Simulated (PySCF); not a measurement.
## C₈H₂₀O₂Si: a changed input and its effect

System: C₈H₂₀O₂Si (SiEt2(OEt)2), SMILES CCO[Si](CC)(CC)OCC.
Method of the first run: GIAO PBE0/pcSseg-1 NMR shielding, non-relativistic, gas phase (PySCF 2.14.0).

The geometry comes from this level: PBE0-D3(BJ)/def2-SVP. Text and figures count atoms from 1; the logs count them from 0 in places.

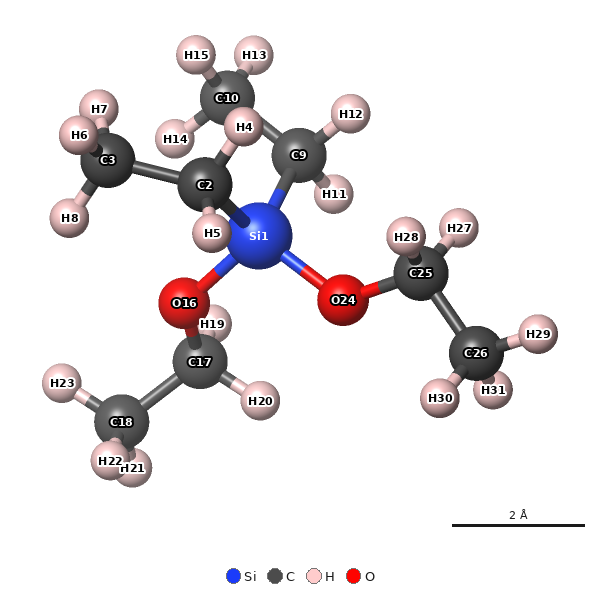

The structure as given in the input (ball-and-stick view, seen at a tilt; atoms are numbered from 1 in the order of the input).

Input file, the first run:
```
{"job": {"kind": "nmr", "xc": "PBE0", "basis": "pcSseg-1"}, "charge": 0, "multiplicity": 1}
Si     0.189827    -0.070707     0.253203
C      0.260282     0.128937     2.113467
C      0.237488     1.571925     2.614721
H      1.147887    -0.405552     2.496600
H     -0.612248    -0.422235     2.507475
H      0.204704     1.620159     3.714564
H      1.126593     2.134260     2.289955
H     -0.641277     2.106112     2.223660
C      1.840925     0.110886    -0.622521
C      2.509063     1.474280    -0.458120
H      1.663199    -0.106733    -1.691012
H      2.512611    -0.693137    -0.271006
H      3.438259     1.552800    -1.044389
H      1.842161     2.288835    -0.781897
H      2.771336     1.673767     0.592820
O     -0.883897     1.076717    -0.285254
C     -1.331582     1.193170    -1.613835
C     -2.455363     2.200720    -1.680150
H     -0.499695     1.513471    -2.272046
H     -1.676176     0.211164    -1.986858
H     -2.817447     2.316496    -2.713056
H     -3.296562     1.877730    -1.048684
H     -2.114752     3.182189    -1.317388
O     -0.476197    -1.544854    -0.163555
C      0.052613    -2.814231     0.110523
C     -0.917847    -3.876220    -0.352234
H      1.027278    -2.949383    -0.399322
H      0.245104    -2.931434     1.195558
H     -0.526906    -4.884500    -0.147476
H     -1.882914    -3.761822     0.163530
H     -1.097899    -3.783532    -1.433785
```

The first line tells a small driver script what to run in PySCF; the rest is the geometry in Å.

Command:
```bash
OMP_NUM_THREADS=2 python <driver script> task.json out
```

Hardware: 2 CPU threads, shared host.

Output, shortened to warnings, some set-up lines, iterations and results (the first run):
```
coarse grid: 24888 points
[...]
cycle   1  E = -755.9135314799  dE =  9.083e-01  |g| = 9.844e-01  |ddm| = 4.697e+00
cycle   2  E = -755.7100988056  dE =  2.034e-01  |g| = 1.440e+00  |ddm| = 2.143e+00
cycle   3  E = -756.1028449423  dE = -3.927e-01  |g| = 1.538e-01  |ddm| = 1.469e+00
cycle   4  E = -756.1073124297  dE = -4.467e-03  |g| = 4.950e-02  |ddm| = 1.478e-01
cycle   5  E = -756.1078885612  dE = -5.761e-04  |g| = 6.060e-03  |ddm| = 4.150e-02
cycle   6  E = -756.1078958317  dE = -7.271e-06  |g| = 1.895e-03  |ddm| = 6.715e-03
cycle   7  E = -756.1928741979  dE = -5.139e-05  |g| = 1.505e-02  |ddm| = 3.451e-02
cycle   8  E = -756.1928293651  dE =  4.483e-05  |g| = 2.153e-02  |ddm| = 2.485e-02
cycle   9  E = -756.1929211145  dE = -9.175e-05  |g| = 1.977e-03  |ddm| = 1.566e-02
cycle  10  E = -756.1929219322  dE = -8.176e-07  |g| = 1.900e-04  |ddm| = 1.864e-03
cycle  11  E = -756.1929219393  dE = -7.078e-09  |g| = 6.238e-05  |ddm| = 2.355e-04
cycle  12  E = -756.1929219401  dE = -8.017e-10  |g| = 1.886e-05  |ddm| = 8.532e-05
converged SCF energy = -756.1929219401

GIAO shielding tensors (ppm)
atom      isotropic    diamagn.    paramagn.     s11        s22        s33       span
  0 Si     354.311     887.386    -533.074    330.252    350.263    382.419     52.167
  1 C      176.315     260.861     -84.547    170.178    176.774    181.991     11.813
  2 C      175.114     246.679     -71.565    168.549    171.996    184.797     16.248
  3 H       30.810      34.807      -3.997     26.641     29.891     35.899      9.259
  4 H       30.710      35.310      -4.600     25.594     30.129     36.408     10.814
  5 H       30.183      28.025       2.158     24.843     27.299     38.408     13.565
  6 H       30.448      31.396      -0.948     25.283     30.188     35.875     10.592
  7 H       29.873      31.857      -1.984     24.363     30.169     35.088     10.725
  8 C      177.793     261.298     -83.505    169.239    178.704    185.436     16.197
  9 C      175.744     247.461     -71.717    170.244    172.493    184.494     14.250
 10 H       30.605      36.400      -5.794     26.670     29.457     35.688      9.018
 11 H       30.814      35.397      -4.583     25.859     30.348     36.234     10.375
 12 H       30.092      28.448       1.644     24.827     27.202     38.246     13.418
 13 H       30.238      32.178      -1.940     25.270     30.096     35.350     10.080
 14 H       30.386      31.433      -1.047     25.346     29.762     36.050     10.704
 15 O      278.543     405.544    -127.001    233.891    282.752    318.987     85.096
 16 C      125.669     245.474    -119.805     98.872    111.226    166.908     68.036
 17 C      164.470     246.310     -81.840    147.333    161.926    184.152     36.820
 18 H       27.670      33.091      -5.421     21.716     28.891     32.404     10.688
 19 H       27.363      33.561      -6.198     21.137     29.051     31.900     10.763
 20 H       30.323      26.772       3.551     26.221     27.198     37.550     11.329
 21 H       29.827      29.642       0.185     25.918     28.418     35.147      9.229
 22 H       29.827      29.176       0.651     25.863     28.606     35.012      9.150
 23 O      269.572     407.870    -138.297    225.864    255.291    327.561    101.697
 24 C      125.494     243.333    -117.839     99.095    111.286    166.102     67.006
 25 C      164.027     246.440     -82.412    146.621    161.355    184.104     37.483
 26 H       27.826      32.223      -4.397     21.714     29.225     32.539     10.825
 27 H       27.802      31.959      -4.157     21.851     29.029     32.527     10.675
 28 H       30.392      26.095       4.297     26.360     27.275     37.540     11.180
[...]
```

For the second run the input was changed thus:
```diff
-"xc": "PBE0"
+"xc": "KT2"
+"pop": false
```

What does this change do to the results?

The total energies belong to different methods, so their difference says nothing on which is more stable or more accurate. The HOMO goes from −7.31 to −6.04 eV. The LUMO goes from 1.11 to 0.11 eV. The dipole moment goes from 1.48 to 1.32 D. Of all shieldings, the largest change is that of O24, by −16.6 ppm. The functional changes from PBE0 to KT2. Exact exchange removes part of the self-interaction error of semilocal functionals, which pushes filled and empty levels apart. The SCF takes 16 iterations against 12.

Output, shortened to warnings, some set-up lines, iterations and results (the second run):
```
coarse grid: 24888 points
[...]
cycle   1  E = -766.6482798859  dE =  7.968e-01  |g| = 1.219e+00  |ddm| = 4.780e+00
cycle   2  E = -765.7387906461  dE =  9.095e-01  |g| = 2.386e+00  |ddm| = 4.244e+00
cycle   3  E = -766.9399970319  dE = -1.201e+00  |g| = 3.402e-01  |ddm| = 3.544e+00
cycle   4  E = -766.9645970210  dE = -2.460e-02  |g| = 1.180e-01  |ddm| = 4.180e-01
cycle   5  E = -766.9677907756  dE = -3.194e-03  |g| = 1.982e-02  |ddm| = 1.044e-01
[... 6 lines ...]
cycle  12  E = -767.0662315730  dE = -4.007e-06  |g| = 1.840e-03  |ddm| = 5.660e-03
cycle  13  E = -767.0662323015  dE = -7.285e-07  |g| = 1.378e-04  |ddm| = 1.500e-03
cycle  14  E = -767.0662323039  dE = -2.392e-09  |g| = 8.827e-05  |ddm| = 2.015e-04
cycle  15  E = -767.0662323055  dE = -1.599e-09  |g| = 2.248e-05  |ddm| = 8.852e-05
cycle  16  E = -767.0662323056  dE = -8.708e-11  |g| = 7.683e-06  |ddm| = 2.801e-05
converged SCF energy = -767.0662323056

GIAO shielding tensors (ppm)
atom      isotropic    diamagn.    paramagn.     s11        s22        s33       span
  0 Si     364.183     891.228    -527.045    341.767    362.807    387.975     46.208
  1 C      173.159     261.661     -88.502    166.225    173.287    179.964     13.738
  2 C      172.849     247.590     -74.740    165.390    169.472    183.686     18.296
  3 H       30.532      34.841      -4.309     26.548     29.800     35.249      8.701
  4 H       30.509      35.386      -4.876     25.591     30.063     35.874     10.283
  5 H       30.039      27.708       2.332     24.876     27.299     37.943     13.067
  6 H       30.339      31.718      -1.380     25.404     30.101     35.511     10.107
  7 H       29.756      32.333      -2.577     24.473     30.122     34.673     10.200
  8 C      174.737     262.062     -87.325    165.093    175.386    183.732     18.639
  9 C      173.426     248.361     -74.935    167.218    169.474    183.587     16.369
 10 H       30.346      36.540      -6.193     26.594     29.359     35.085      8.491
 11 H       30.576      35.443      -4.867     25.794     30.298     35.636      9.842
 12 H       29.943      28.178       1.764     24.857     27.210     37.761     12.904
 13 H       30.102      32.629      -2.527     25.361     29.979     34.965      9.604
 14 H       30.266      31.690      -1.424     25.461     29.685     35.650     10.189
 15 O      263.232     405.632    -142.400    218.954    267.188    303.554     84.600
 16 C      122.720     247.404    -124.684     95.513    108.450    164.197     68.684
 17 C      163.070     247.652     -84.582    145.845    159.956    183.410     37.565
 18 H       27.355      33.394      -6.038     21.438     28.492     32.136     10.698
 19 H       27.056      33.996      -6.940     20.888     28.635     31.645     10.757
 20 H       30.163      26.646       3.518     26.227     27.180     37.082     10.855
 21 H       29.791      30.100      -0.309     26.119     28.349     34.905      8.786
 22 H       29.780      29.549       0.231     26.062     28.537     34.742      8.680
 23 O      253.020     408.047    -155.028    208.199    237.669    313.190    104.991
 24 C      122.406     245.373    -122.967     95.594    108.225    163.398     67.804
 25 C      162.590     247.844     -85.254    145.147    159.254    183.369     38.222
 26 H       27.524      32.490      -4.966     21.456     28.869     32.247     10.792
 27 H       27.489      32.210      -4.720     21.605     28.617     32.246     10.640
 28 H       30.234      25.856       4.378     26.382     27.252     37.067     10.685
[...]
```

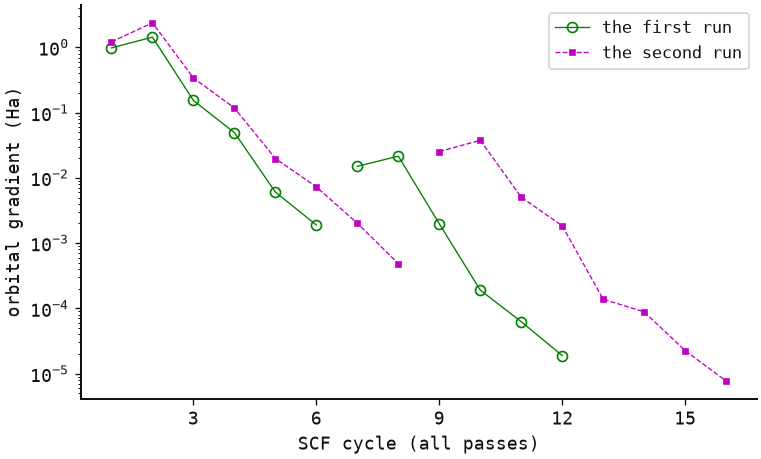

Convergence of the two runs: orbital gradient against the SCF cycle. A break in a curve parts two SCF passes (coarse and final grid). The first run takes 12 cycles in all, and the second run takes 16.

The two runs side by side:

```tsv
quantity	the first run	the second run
outcome	converged	converged
total energy (hartree)	−756.192922	−767.066232
HOMO (eV)	−7.31	−6.04
LUMO (eV)	1.11	0.11
dipole moment (D)	1.48	1.32
shielding of Si1 (ppm)	354.3	364.2
shielding of C2 (ppm)	176.3	173.2
shielding of C9 (ppm)	177.8	174.7
shielding of O16 (ppm)	278.5	263.2
shielding of C17 (ppm)	125.7	122.7
shielding of O24 (ppm)	269.6	253.0
shielding of C25 (ppm)	125.5	122.4
SCF iterations	12	16
basis functions	294	294
wall time (shared host)	1.7 min	1.9 min
```

Hardware for the timed runs behind this: 2 threads of AMD EPYC 7R43. The machines were shared with other jobs.
